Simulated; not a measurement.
BHF2: several calculations on one system

## 1. Relaxation

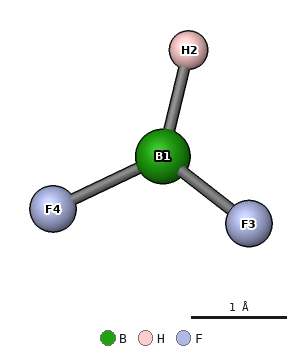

Starting structure of BHF$_{2}$. A ball-and-stick model, seen at a tilt.

The run was meant to prepare an end point of a later path (reaction) calculation, from a guessed geometry; whether the relaxed structure still is that end point isn't judged here.

All numbers below come from an electronic-structure code, RKS B3LYP-D4/6-31G*.

Input
```yaml
crystal:
  periodic: [false, false, false]
  atoms:
    - { symbol: B, position_ang: [0.265795, 0.0, 0.196502] }
    - { symbol: H, position_ang: [0.246152, 0.0, 1.378981] }
    - { symbol: F, position_ang: [1.444029, 0.0, -0.389479] }
    - { symbol: F, position_ang: [-0.832277, 0.0, -0.537205] }
basis:
  gaussian: { orbitals: "6-31G*" }
hamiltonian:
  xc: b3lyp
  dispersion: d4
relax:
  f_tol: 0.03
  max_steps: 50
```

Launched with:
```bash
dft run input.yaml --threads 1 --pin off --max-ram 2048MiB --backend cpu --events-out ev --progress --plain --runs-dir out
```

> What does the optimiser find from here?

The largest move after the best rigid fit is that of H2, 0.029 Å. By element the largest moves are H 0.029 Å, F 0.027 Å, B 0.014 Å. Near-neighbour distances that change, for instance: B1–H2 1.183 → 1.190 Å. Among the angles between lasting bonds that change: H2–B1–F3 117.4° → 120.8°. Over 3 geometry steps the energy falls by 1.12 kJ/mol. The largest force component goes from 0.35 to 0.006 eV/Å. Cost: 3 s on 1 thread of AMD EPYC 7R43 64-Core Processor (Zen 3), on a shared host, peak memory 0.11 GiB.

Step by step:

```
step  E − E(0), kJ/mol  largest force component, eV/Å
   0              0.00                         0.3549
   1             -0.91                         0.1423
   2             -1.07                         0.1699
   3             -1.12                         0.0060
```

Final geometry:

```xyz
4

B     0.2787    0.0000    0.2030
H     0.2201    0.0000    1.3915
F     1.4439    0.0000   -0.4164
F    -0.8189    0.0000   -0.5293
```

## 2. Relaxation

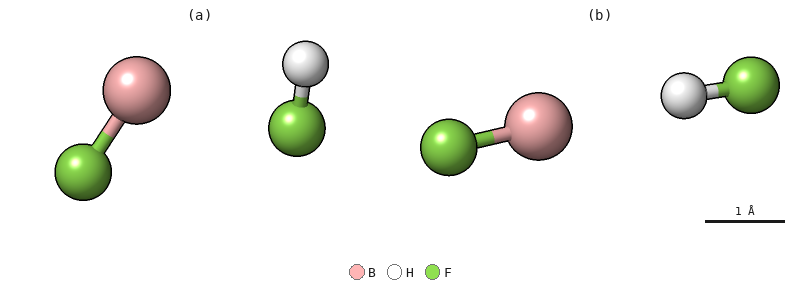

The structure of BHF$_{2}$ before (left) and after (right) a relaxation, at one scale.

A ball-and-stick model, seen from a free direction.

The run was meant to prepare an end point of a later path (reaction) calculation, from a guessed geometry; whether the relaxed structure still is that end point isn't judged here.

Theory: RKS B3LYP-D4/6-31G*.

Input
```yaml
crystal:
  periodic: [false, false, false]
  atoms:
    - { symbol: B, position_ang: [-0.854412, 0.000791, 0.211966] }
    - { symbol: H, position_ang: [1.327012, -0.001137, 1.176945] }
    - { symbol: F, position_ang: [1.669307, 0.001005, 0.309817] }
    - { symbol: F, position_ang: [-1.018208, -0.000659, -1.049929] }
basis:
  gaussian: { orbitals: "6-31G*" }
hamiltonian:
  xc: b3lyp
  dispersion: d4
relax:
  f_tol: 0.03
  max_steps: 50
output:
  orbitals: {}
```

Command:
```bash
dft run input.yaml --threads 1 --pin off --max-ram 2048MiB --backend cpu --events-out ev --progress --plain --runs-dir out
```

**Describe what moved and what it gained.**

F3 moves most after the best rigid fit: 0.88 Å. Largest moves by element: F 0.88 Å, B 0.54 Å, H 0.50 Å. Some distances before and after: H2–F3 0.932 → 0.948 Å, B1–F4 1.272 → 1.262 Å. The energy falls by 9.45 kJ/mol in 18 accepted moves (26 points after the start). Largest force component: 0.36 eV/Å at the start, 0.023 eV/Å at the end. The line search rejected the trial steps at points 1, 5, 10, 13, 15, 20, 21, 23 of the run, counted from 0. The forces were under the threshold at step 19 (counted from 0), but the run went on from there.

Limits of the set-up: the start holds two separate molecules, 2.4 Å apart at their closest, whose relative position is a soft coordinate.

## 3. Path

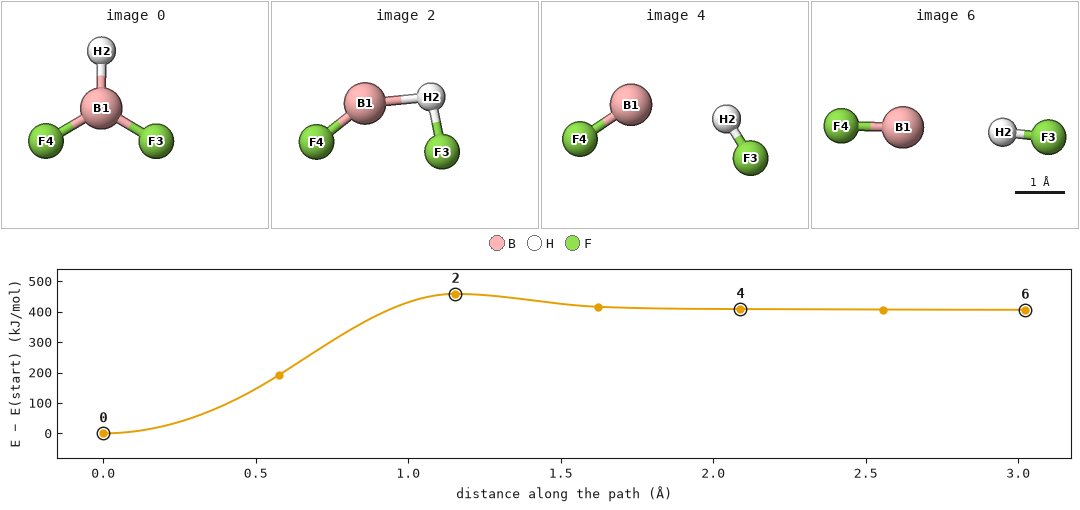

NEB run on BHF2. Images are numbered from 0 (start) to 6 (end). A ball-and-stick model, seen face on.

All numbers below come from an electronic-structure code, RKS B3LYP-D4/6-31G*. Run with 5 movable images; climbing image; force threshold 0.03 eV/Å; iteration limit 60; starting path through a guess of the saddle point.

### Describe the mechanism and the energy profile.

Forward barrier 458.7 kJ/mol, backward barrier 52.4 kJ/mol, with image 2 at the top; the reaction energy is +406.2 kJ/mol. Breaking: B1–F3 (1.32 → 1.87 at the top → 3.00 Å), B1–H2 (1.19 → 1.36 at the top → 2.05 Å). Forming: H2–F3 (2.18 → 1.16 at the top → 0.95 Å). The band is converged. At the top, the vibrational analysis gives one imaginary mode (1173i cm⁻¹), as a transition state must have.
